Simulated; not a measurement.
## Run report: SiH$_{6}$Cl$_{2}$O$_{2}$, geometry relaxation (part 1 of 2)

SiH$_{6}$Cl$_{2}$O$_{2}$, computed with RKS PBE/def2-SVP.

The input holds or restrains some coordinates. It belongs to a series of runs on one base structure; here: pulled along the bonds that form and break, towards end A.

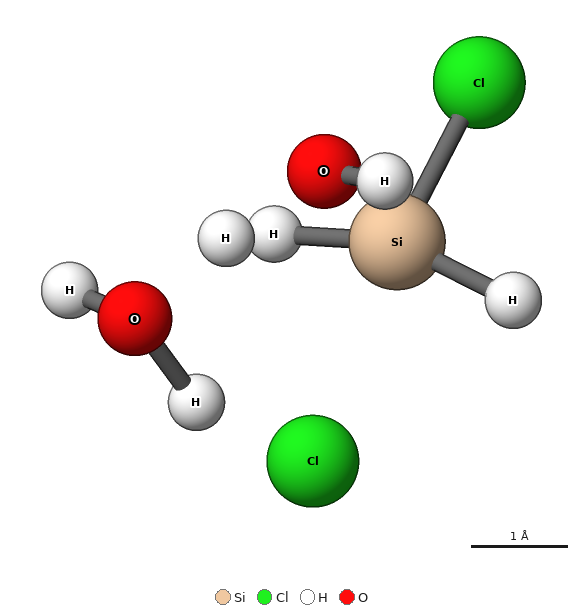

*The starting structure (ball-and-stick view, seen at a tilt).*

**Key numbers**

| quantity | value |
| --- | --- |
| outcome | converged under the restraints of the input |
| total energy | −37084.7794 eV |
| mean-field energy | −37084.7794 eV |
| largest force (length of the vector) at the end, held atoms and coordinates included | 0.335 eV/Å |
| hardware | 2 threads of AMD EPYC (Zen 5), 16 GiB of memory available, shared host |
| wall time | 13 s (CPU time 25 s) |
| peak memory | 0.17 GiB |

**The input**
```yaml
crystal:
  periodic: [false, false, false]
  atoms:
    - { symbol: Si, position_ang: [-0.3186, 1.3538, -0.3954] }
    - { symbol: Cl, position_ang: [-0.3062, -0.5279, -2.0302] }
    - { symbol: H, position_ang: [0.8126, 1.7684, -1.2151] }
    - { symbol: H, position_ang: [-1.5936, 0.7296, -0.0756] }
    - { symbol: Cl, position_ang: [-0.634, 3.1273, 0.5718] }
    - { symbol: H, position_ang: [0.4514, -0.9768, 0.8145] }
    - { symbol: O, position_ang: [0.7179, 0.2553, 1.0097] }
    - { symbol: H, position_ang: [-0.0723, -1.7118, -0.7603] }
    - { symbol: O, position_ang: [0.0884, -2.1356, 0.4254] }
    - { symbol: H, position_ang: [1.6616, 0.3587, 0.9] }
    - { symbol: H, position_ang: [-0.8071, -2.241, 0.7551] }
basis:
  gaussian: { orbitals: def2-SVP }
hamiltonian:
  xc: pbe
relax:
  f_tol: 0.15
  max_steps: 25
  restrain:
    - { distance: [0, 6], at: 3.07, k: 30.0 }
    - { distance: [5, 8], at: 2.27, k: 30.0 }
    - { distance: [7, 1], at: 2.63, k: 30.0 }
    - { distance: [0, 1], at: 2.13, k: 30.0 }
    - { distance: [5, 6], at: 0.97, k: 30.0 }
    - { distance: [7, 8], at: 0.97, k: 30.0 }
output:
  orbitals: {}
```

Launched with:
```bash
dft run input.yaml --threads 2 --pin off --max-ram 3072MiB --backend cpu --events-out ev --progress --plain --runs-dir out
```

**Log**
```
The last accepted step is kept in [file] (removed where the run ends without a failure and the disk answers)
Engine: dft, x86_64-unknown-linux-gnu
Functional definition: PBE
  parameter kappa = 0.804
  parameter beta = 0.06672455060314922
  exchange = pbe_x(kappa = kappa, mu = beta*pi^2/3)
  correlation = pbe_c(beta = beta)
1220 factors; their error is unknown
mean field evaluation 1: about -37076.4480 eV, gradient 6.5e1 eV
mean field evaluation 2: about -37036.1953 eV, gradient 1.5e2 eV
mean field evaluation 4: about -37083.6809 eV, gradient 7.6e0 eV
mean field evaluation 8: about -37083.8365 eV, gradient 1.6e-1 eV
mean field evaluation 16: about -37083.7680 eV, gradient 5.3e-4 eV
mean field -37083.76803875 eV, -1362.8033391434 hartree, gradient 1.3e-5 eV, S^2 0.000000; 0 other end points of the search recorded, 0 dependent functions left out
the calculation of the forces begins
reference -37083.76807118 eV, -1362.8033403352 hartree; 35, 35 occupied and 77, 77 virtual orbitals, 1220 factors
relax step   1: F+E_penalty+E_count = -37083.76803875 eV  Δ(F+E_penalty+E_count) = +0.000e0 eV  max|allowed force component| = 2.342e0 eV/Å  E_restraint = 46.34733827 eV  max|allowed force component, restraints' pulls added| = 3.600e1 eV/Å  Δτ_max = 0.0000 Å  (29 SCF iters, accepted)
  distance Si 0 - O 6 = 2.0628 Å
  distance H 5 - O 8 = 1.2751 Å
  distance H 7 - Cl 1 = 1.7518 Å
  distance Si 0 - Cl 1 = 2.4927 Å
  distance H 5 - O 6 = 1.2756 Å
  distance H 7 - O 8 = 1.2694 Å
these checks for a lower state are left out or cut short: starts, cluster_reference, orbital_swaps, neighbouring_geometries, increment
1220 factors; their error is unknown
mean field -37083.57810097 eV, -1362.7963590587 hartree, gradient 1.2e-5 eV, S^2 0.000000; 0 other end points of the search recorded, 0 dependent functions left out
[... from here on the field's lines of each further geometry are left out, up to the last ...]
relax step   2: F+E_penalty+E_count = -37083.57810097 eV  Δ(F+E_penalty+E_count) = +1.899e-1 eV  max|allowed force component| = 2.423e0 eV/Å  E_restraint = 18.74298525 eV  max|allowed force component, restraints' pulls added| = 2.254e1 eV/Å  Δτ_max = 0.1945 Å  (34 SCF iters, accepted)
relax step   3: F+E_penalty+E_count = -37082.91848671 eV  Δ(F+E_penalty+E_count) = +6.596e-1 eV  max|allowed force component| = 4.956e0 eV/Å  E_restraint = 3.81485043 eV  max|allowed force component, restraints' pulls added| = 1.003e1 eV/Å  Δτ_max = 0.1965 Å  (33 SCF iters, accepted)
relax step   4: F+E_penalty+E_count = -37082.80972500 eV  Δ(F+E_penalty+E_count) = +1.088e-1 eV  max|allowed force component| = 2.441e0 eV/Å  E_restraint = 0.21171993 eV  max|allowed force component, restraints' pulls added| = 2.425e0 eV/Å  Δτ_max = 0.1945 Å  (35 SCF iters, accepted)
relax step   5: F+E_penalty+E_count = -37083.12196452 eV  Δ(F+E_penalty+E_count) = -3.122e-1 eV  max|allowed force component| = 1.161e0 eV/Å  E_restraint = 0.02135422 eV  max|allowed force component, restraints' pulls added| = 6.257e-1 eV/Å  Δτ_max = 0.1918 Å  (28 SCF iters, accepted)
relax step   6: F+E_penalty+E_count = -37083.41420019 eV  Δ(F+E_penalty+E_count) = -2.922e-1 eV  max|allowed force component| = 9.062e-1 eV/Å  E_restraint = 0.01963671 eV  max|allowed force component, restraints' pulls added| = 7.296e-1 eV/Å  Δτ_max = 0.1951 Å  (28 SCF iters, accepted)
relax step   7: F+E_penalty+E_count = -37083.73797568 eV  Δ(F+E_penalty+E_count) = -3.238e-1 eV  max|allowed force component| = 7.838e-1 eV/Å  E_restraint = 0.02985741 eV  max|allowed force component, restraints' pulls added| = 1.245e0 eV/Å  Δτ_max = 0.1998 Å  (29 SCF iters, accepted)
relax step   8: F+E_penalty+E_count = -37084.06663634 eV  Δ(F+E_penalty+E_count) = -3.287e-1 eV  max|allowed force component| = 6.822e-1 eV/Å  E_restraint = 0.01896141 eV  max|allowed force component, restraints' pulls added| = 9.026e-1 eV/Å  Δτ_max = 0.1952 Å  (28 SCF iters, accepted)
relax step   9: F+E_penalty+E_count = -37084.35486527 eV  Δ(F+E_penalty+E_count) = -2.882e-1 eV  max|allowed force component| = 5.284e-1 eV/Å  E_restraint = 0.01214548 eV  max|allowed force component, restraints' pulls added| = 6.693e-1 eV/Å  Δτ_max = 0.2000 Å  (27 SCF iters, accepted)
relax step  10: F+E_penalty+E_count = -37084.58419032 eV  Δ(F+E_penalty+E_count) = -2.293e-1 eV  max|allowed force component| = 3.884e-1 eV/Å  E_restraint = 0.00619575 eV  max|allowed force component, restraints' pulls added| = 4.752e-1 eV/Å  Δτ_max = 0.2000 Å  (28 SCF iters, accepted)
relax step  11: F+E_penalty+E_count = -37084.70974548 eV  Δ(F+E_penalty+E_count) = -1.256e-1 eV  max|allowed force component| = 3.001e-1 eV/Å  E_restraint = 0.00521404 eV  max|allowed force component, restraints' pulls added| = 5.888e-1 eV/Å  Δτ_max = 0.1772 Å  (34 SCF iters, accepted)
relax step  12: F+E_penalty+E_count = -37084.74381894 eV  Δ(F+E_penalty+E_count) = -3.407e-2 eV  max|allowed force component| = 2.464e-1 eV/Å  E_restraint = 0.00376810 eV  max|allowed force component, restraints' pulls added| = 4.348e-1 eV/Å  Δτ_max = 0.2000 Å  (28 SCF iters, accepted)
relax step  13: F+E_penalty+E_count = -37084.75173575 eV  Δ(F+E_penalty+E_count) = -7.917e-3 eV  max|allowed force component| = 8.493e-1 eV/Å  E_restraint = 0.01391411 eV  max|allowed force component, restraints' pulls added| = 8.493e-1 eV/Å  Δτ_max = 0.1950 Å  (28 SCF iters, rejected (line search))
relax step  14: F+E_penalty+E_count = -37084.75732632 eV  Δ(F+E_penalty+E_count) = -1.351e-2 eV  max|allowed force component| = 4.206e-1 eV/Å  E_restraint = 0.00447858 eV  max|allowed force component, restraints' pulls added| = 4.148e-1 eV/Å  Δτ_max = 0.0952 Å  (28 SCF iters, accepted)
relax step  15: F+E_penalty+E_count = -37084.77045759 eV  Δ(F+E_penalty+E_count) = -1.313e-2 eV  max|allowed force component| = 3.005e-1 eV/Å  E_restraint = 0.00333448 eV  max|allowed force component, restraints' pulls added| = 3.005e-1 eV/Å  Δτ_max = 0.0991 Å  (28 SCF iters, accepted)
relax step  16: F+E_penalty+E_count = -37084.77926931 eV  Δ(F+E_penalty+E_count) = -8.812e-3 eV  max|allowed force component| = 2.451e-1 eV/Å  E_restraint = 0.00537585 eV  max|allowed force component, restraints' pulls added| = 4.264e-1 eV/Å  Δτ_max = 0.1475 Å  (25 SCF iters, accepted)
the calculation of the forces begins
reference -37084.77943375 eV, -1362.8405072240 hartree; 35, 35 occupied and 77, 77 virtual orbitals, 1220 factors
relax step  17: F+E_penalty+E_count = -37084.77940001 eV  Δ(F+E_penalty+E_count) = -1.307e-4 eV  max|allowed force component| = 2.793e-1 eV/Å  E_restraint = 0.00222329 eV  max|allowed force component, restraints' pulls added| = 1.227e-1 eV/Å  Δτ_max = 0.0866 Å  (28 SCF iters, accepted)
```

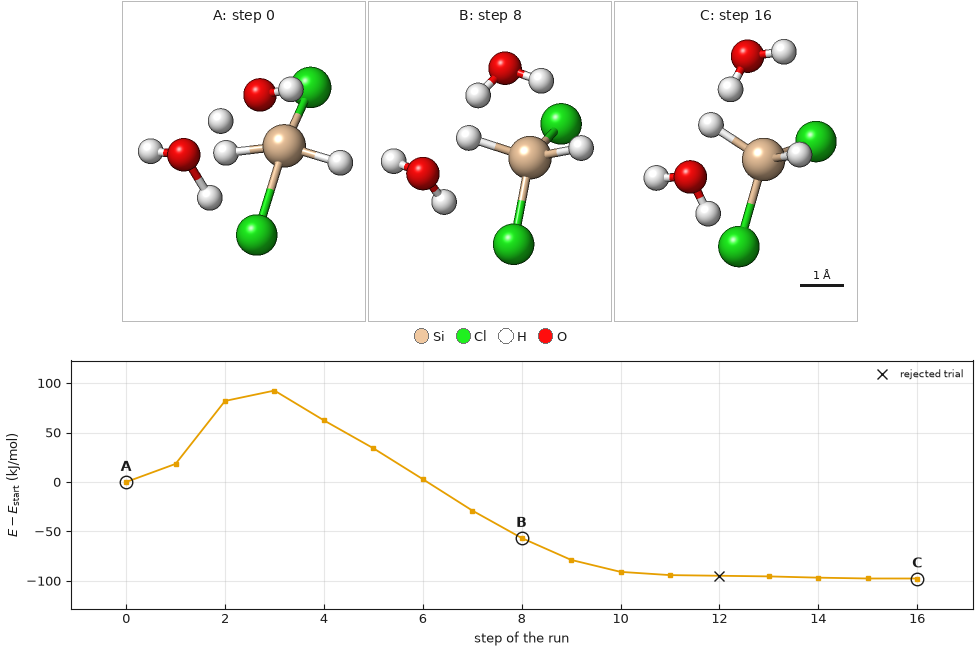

*Frames of the restrained relaxation (ball-and-stick view, seen at a tilt) above the curves, on which the letters mark them (the first geometry is step 0 here and step 1 in the log).*

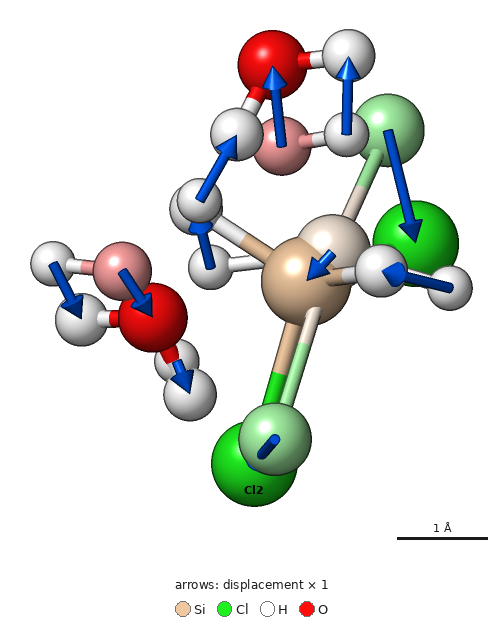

*Start (faint) and end (solid) with the displacements as blue arrows, at true length (ball-and-stick view, seen at a tilt). The two geometries are laid on each other by the best rigid fit.*

The largest moves after the best rigid fit, 1.32 Å, are those of Cl2 and Cl5. By element the largest moves are Cl 1.32 Å, H 1.10 Å, O 0.96 Å, Si 0.44 Å. Among the contacts that change: Si1–Cl2 2.493 → 2.122 Å, H6–O7 1.276 → 0.975 Å, H8–O9 1.269 → 0.975 Å, Si1–Cl5 2.045 → 2.070 Å. New bonds form: H6–O7 (1.28 → 0.98 Å), H8–O9 (1.27 → 0.98 Å). Among the angles that change: Cl2–Si1–Cl5 165.0° → 108.6°, H3–Si1–H4 157.8° → 121.0°, Cl2–Si1–H4 79.9° → 107.0°. Over 16 geometry steps the energy falls by 97.6 kJ/mol. Largest force component: 2.3 eV/Å at the start, 0.28 eV/Å at the end. The line search rejected the trial step at point 12 (counted from 0) and went back. (Atoms are counted from 1 in the order of the input.)

```
  distance Si 0 - O 6 = 3.0687 Å
  distance H 5 - O 8 = 2.2648 Å
  distance H 7 - Cl 1 = 2.6295 Å
  distance Si 0 - Cl 1 = 2.1221 Å
  distance H 5 - O 6 = 0.9755 Å
  distance H 7 - O 8 = 0.9752 Å
1220 factors; their error is unknown
mean field -37084.77940001 eV, -1362.8405059841 hartree, gradient 9.5e-6 eV, S^2 0.000000; 1 other end points of the search recorded, 0 dependent functions left out
the calculation of the forces begins
reference -37084.77943375 eV, -1362.8405072240 hartree; 35, 35 occupied and 77, 77 virtual orbitals, 1220 factors
Total energy: -37084.77943375 eV, -1362.8405072240 hartree
Atom 0 at    -0.557096     1.039329    -0.565840 Å, force    -0.092989    -0.126141    -0.116657 eV/Å
Atom 1 at    -1.541367     0.106376    -2.198024 Å, force     0.086958     0.095567     0.149882 eV/Å
Atom 2 at     0.885402     0.770897    -0.763906 Å, force     0.081642    -0.058004    -0.012565 eV/Å
Atom 3 at    -1.252644     0.599670     0.667844 Å, force    -0.019822    -0.045273     0.015713 eV/Å
Atom 4 at    -0.812551     3.087197    -0.723894 Å, force    -0.039358     0.122698    -0.023583 eV/Å
Atom 5 at     1.010735    -0.549762     1.313395 Å, force    -0.020815    -0.279267    -0.183021 eV/Å
Atom 6 at     1.161350     0.250160     1.850977 Å, force    -0.051319     0.216021     0.082356 eV/Å
Atom 7 at    -0.077784    -1.801170    -1.133321 Å, force    -0.042039     0.021415    -0.138786 eV/Å
Atom 8 at     0.018044    -1.940722    -0.172955 Å, force     0.185360     0.126411     0.238580 eV/Å
Atom 9 at     2.070755     0.509176     1.614827 Å, force     0.000384    -0.042035    -0.020289 eV/Å
Atom 10 at    -0.904745    -2.071151     0.110797 Å, force    -0.088003    -0.031393     0.008371 eV/Å
Dipole moment:     0.155485    -0.414724    -0.086939 e Å
```
